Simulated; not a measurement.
# Run report: F, single-point calculation

- system: F (Pm-3m, 1 atom in the cell)
- method: DFT, PBE, all-electron datasets made for the crystal

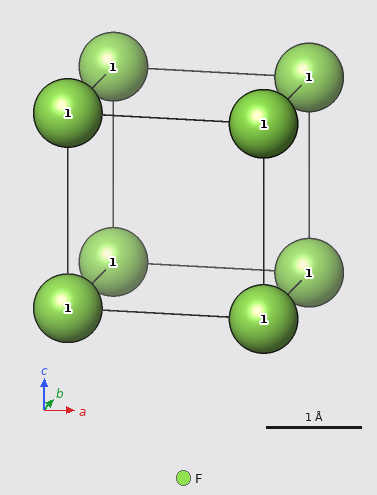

The input geometry (ball-and-stick view of the cell of the calculation, seen slightly off an axis; atoms are numbered from 1 in the order of the input). An atom can appear more than once, as a periodic image.

**Input file**
```yaml
crystal:
  lattice:
    - [2.1153186052, 0.0, 0.0]
    - [0.0, 2.1153186052, 0.0]
    - [0.0, 0.0, 2.1153186052]
  atoms:
    - { symbol: F, position: [0.0, 0.0, 0.0] }
  symmetry: { detect: false }
kpoints:
  mp_grid: { grid: [11, 11, 11] }
scf:
  occupations: { method: fermi_dirac, width: 0.05 }
  algorithm: direct_min
hamiltonian:
  xc: pbe
  pseudopotentials: { kind: all_electron, datasets: crystal }
output:
  forces: true
  stress: true
  eigenvalues: true
```

Run on 1 thread of Intel Xeon (Sapphire Rapids), 32 GiB of memory available, shared host.

Launched with:
```bash
dft run input.yaml --threads 1 --pin off --max-ram 2048MiB --backend cpu --events-out ev --progress --plain --runs-dir out
```

**Output**
```
Error: hamiltonian.pseudopotentials.datasets: crystal, beside a feature not held to (scf.algorithm: direct_min / scf.convergence.dm_fallback; scf.algorithm: direct_min) — the datasets of this kind: all_electron run are made for its crystal, and no such run has been held to what stands beside, or a reason given rules it out; change each as told or leave it out, or set another kind (and leave the keys of all_electron out)
```

**What the run reported**

| quantity | value |
| --- | --- |
| outcome | refused by the program |
| space group (tolerance 0.01 Å) | Pm-3m (221) |

Settings chosen away from the usual ones: crystal.symmetry = {"detect": false}, scf.algorithm = "direct_min", kpoints.mp_grid.grid = [11, 11, 11]. The program refused the input: “hamiltonian.pseudopotentials.datasets: crystal, beside a feature not held to (scf.algorithm: direct_min / scf.convergence.dm_fallback; scf.algorithm: direct_min) — the datasets of this kind: all_electron run are made for its crystal, and no such run has been held to what stands beside, or a reason given rules it out …”

Timing: the run behind this lasted 0.16 s of wall time on one thread of Intel Xeon Platinum 8488C (Sapphire Rapids). The machine was shared, and the program was a development build.
